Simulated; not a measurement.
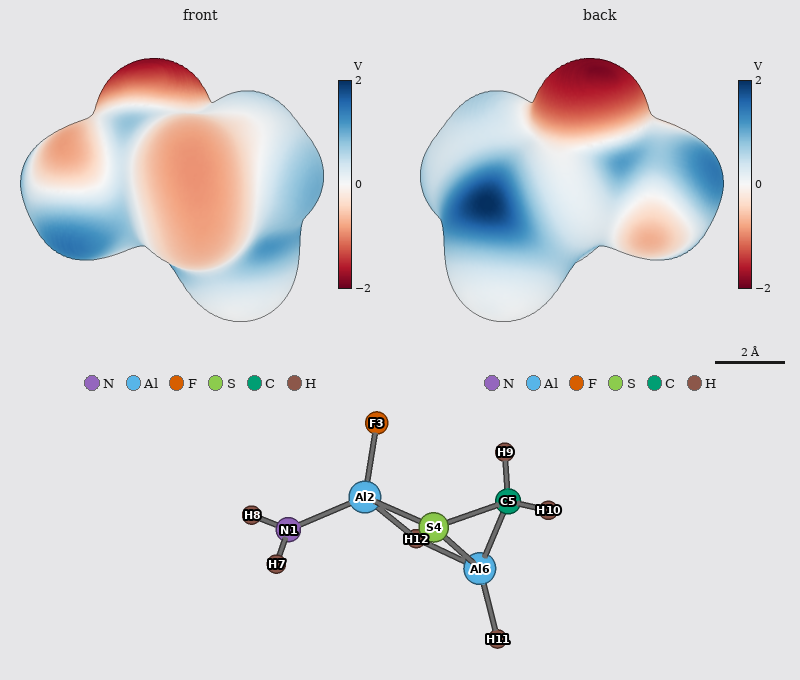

*CH6Al2FNS. The electrostatic potential painted on the density surface at 0.001 e/bohr³, seen from the front and from behind; red is negative and blue positive. The bare structure is drawn below in the same view.*

Level of theory: RKS PBE0-D4/6-31G.

Input

```
crystal:
  periodic: [false, false, false]
  atoms:
    - { symbol: "N", position_ang: [0.4657, -2.5043, 0.5367] }
    - { symbol: Al, position_ang: [1.5883, -0.9568, 0.4753] }
    - { symbol: F, position_ang: [2.7812, -0.7191, 1.764] }
    - { symbol: S, position_ang: [1.4565, 0.6059, -1.1896] }
    - { symbol: C, position_ang: [0.1371, 1.6347, -0.3832] }
    - { symbol: Al, position_ang: [-1.7031, 0.9386, -0.6822] }
    - { symbol: H, position_ang: [-0.2138, -2.3512, -0.2753] }
    - { symbol: H, position_ang: [-0.1121, -2.3517, 1.39] }
    - { symbol: H, position_ang: [0.3416, 1.7509, 0.7639] }
    - { symbol: H, position_ang: [0.1788, 2.657, -0.7902] }
    - { symbol: H, position_ang: [-2.2471, 0.7306, -2.152] }
    - { symbol: H, position_ang: [-2.5962, 0.5103, 0.5766] }
basis:
  gaussian: { orbitals: "6-31G" }
hamiltonian:
  xc: pbe0
  dispersion: d4
relax:
  f_tol: 0.015
  max_steps: 40
output:
  orbitals: {}
```

Launched as:

```sh
dft run input.yaml --threads 1 --pin off --max-ram 2048MiB --backend cpu --events-out ev --progress --plain --runs-dir out
```

The fields are those of the relaxed geometry.

Describe the electrostatic potential map.

Answer. The most negative region (about −1.8 V, or −42 kcal/mol for a unit charge) lies over F3, the most positive (about +1.9 V, or +44 kcal/mol for a unit charge) over Al6.

Run time: the PBE0-D4/6-31G relaxation behind this (12 atoms in its input) took 68 s (wall time) on one thread of AMD EPYC 9R45 (Zen 5), with a peak memory of 0.25 GiB. The host was shared with other jobs. The program was a development build.
